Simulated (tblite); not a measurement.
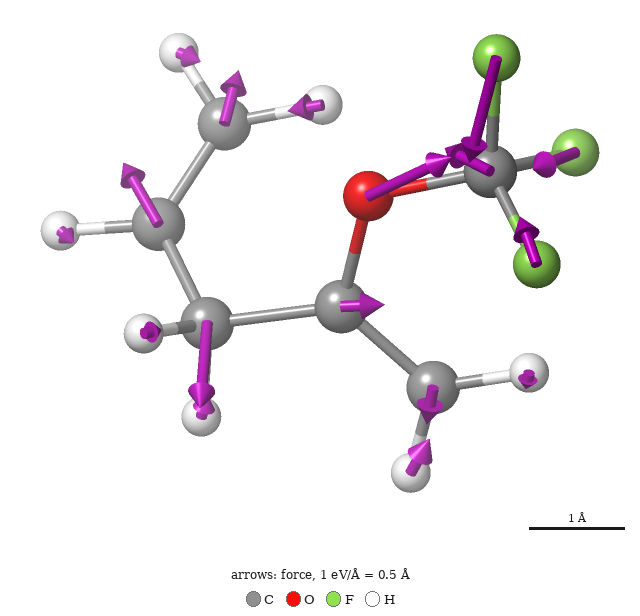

Starting geometry of C$_{6}$H$_{7}$F$_{3}$O with the computed forces as purple arrows. A ball-and-stick model, seen at a tilt.

Method: GFN2-xTB geometry optimisation, gas phase (tblite 0.8.0). 

> What follows when this structure is relaxed?

It isn't relaxed: the largest force vector, on an F atom, is 2.60 eV/Å. The final displacements have little in common with the starting forces (cosine between the two patterns 0.19). Over 71 geometry steps the energy falls by 0.625 eV. The atom that moves furthest after the best rigid fit is an H atom (0.51 Å). By element the largest moves are H 0.51 Å, F 0.45 Å, O 0.39 Å, C 0.28 Å. Among the contacts that change: C–O 1.403 → 1.315 Å, C–F 1.398 → 1.330 Å, C–C 1.439 → 1.506 Å, C–F 1.392 → 1.345 Å. Bond angles that change, for instance: C–C–O 116.9° → 109.3°, C–C–H 118.9° → 113.7°, C–C–O 119.9° → 124.5°. Groups turn about C–C by about 20°.
